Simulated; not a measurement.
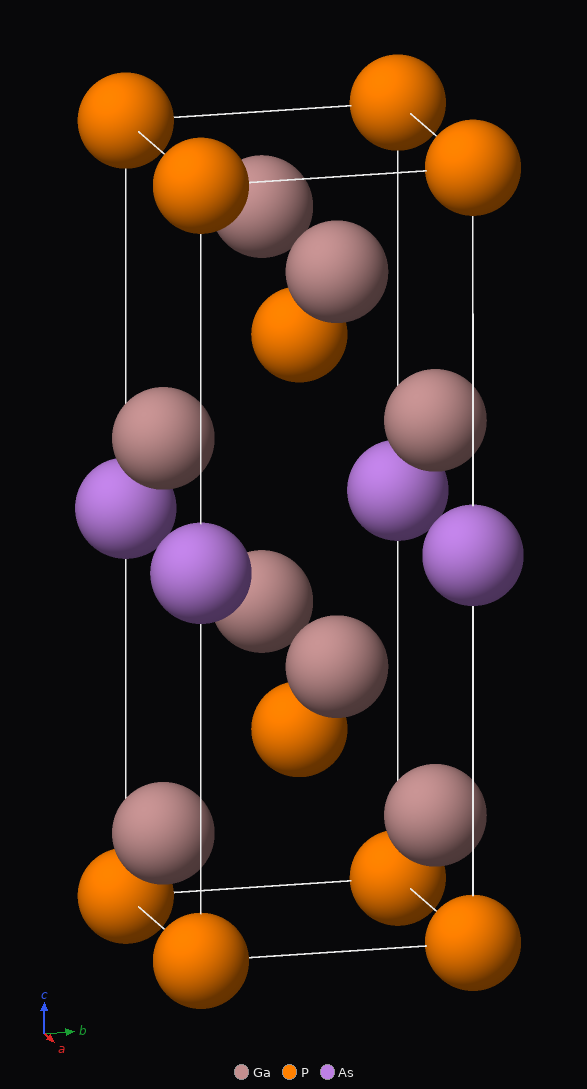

View slightly off an axis, drawn as a spheres-only model. Atoms at the boundary of the simulation cell (the box) are drawn once for each face, edge or corner they touch.

The run was set up as follows:
```yaml
crystal:
  lattice:
    - [3.9346742964, 0.0, 0.0]
    - [0.0, 3.9346742964, 0.0]
    - [0.0, 0.0, 11.129601924]
  atoms:
    - { symbol: Ga, position: [0.5, 0.0, 0.6320364258] }
    - { symbol: Ga, position: [0.0, 0.5, 0.8774326055] }
    - { symbol: Ga, position: [0.5, 0.0, 0.1225673945] }
    - { symbol: Ga, position: [0.0, 0.5, 0.3679635742] }
    - { symbol: P, position: [0.0, 0.0, 0.0] }
    - { symbol: P, position: [0.5, 0.5, 0.2453419962] }
    - { symbol: P, position: [0.5, 0.5, 0.7546580038] }
    - { symbol: As, position: [0.0, 0.0, 0.5] }
basis:
  ecutwfc: 420
kpoints:
  mp_grid: { grid: [8, 8, 4] }
  band_path:
    path:
      - [[0.0, 0.0, 0.0], [0.0, 0.5, 0.0], [0.5, 0.5, 0.0], [0.0, 0.0, 0.0], [0.0, 0.0, 0.5], [0.0, 0.5, 0.5], [0.5, 0.5, 0.5], [0.0, 0.0, 0.5]]
      - [[0.0, 0.5, 0.0], [0.0, 0.5, 0.5]]
      - [[0.5, 0.5, 0.0], [0.5, 0.5, 0.5]]
    npoints: 14
hamiltonian:
  xc: pbe
scf:
  occupations: { method: gaussian, width: 0.02 }
  n_extra_bands: 20
output:
  forces: true
  stress: true
  eigenvalues: true
  populations: true
  dos: { projected: true, de: 0.02, nscf_kmesh: { grid: [12, 12, 6] } }
  bader: true
  write_density: true
  write_potential: true
  elf: true
  volumetric_format: npy
```
Run as:
```sh
dft run input.yaml --threads 1 --pin off --max-ram 2560MiB --backend cpu --events-out ev --progress --plain --runs-dir out
```

The calculation used DFT PBE, scalar-relativistic, plane waves, PAW, with a basis cut at 420 eV, k-points on an 8×8×4 grid, Gaussian smearing of 0.02 eV, no spin polarisation.

State the Bader charges by element.

Ga +0.76 to +0.84 e; As -0.69 e; P -0.83 e.

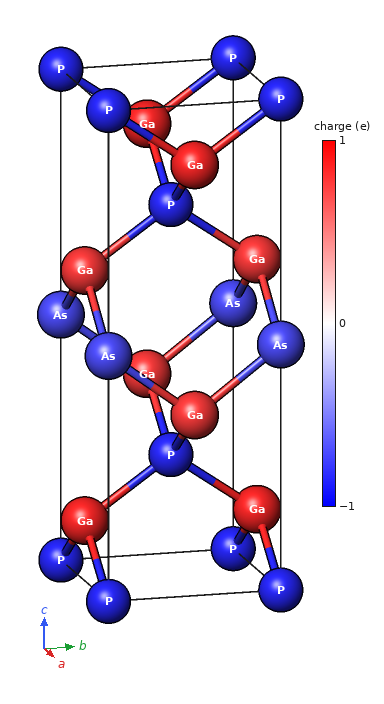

The atoms coloured by those charges.

The model was built from a structure type filled with these elements by a generator (whether the compound takes this form wasn't checked). Earlier steps of the study may have refined or changed the cell and positions. It went into a calculation with the program.

Cost: the PBE single point behind this (8 atoms in its input) took 3 min (wall time) on one thread of Intel Xeon 6975P-C (Granite Rapids), with a peak memory of 1 GiB. The host was shared, and the program was a development build.
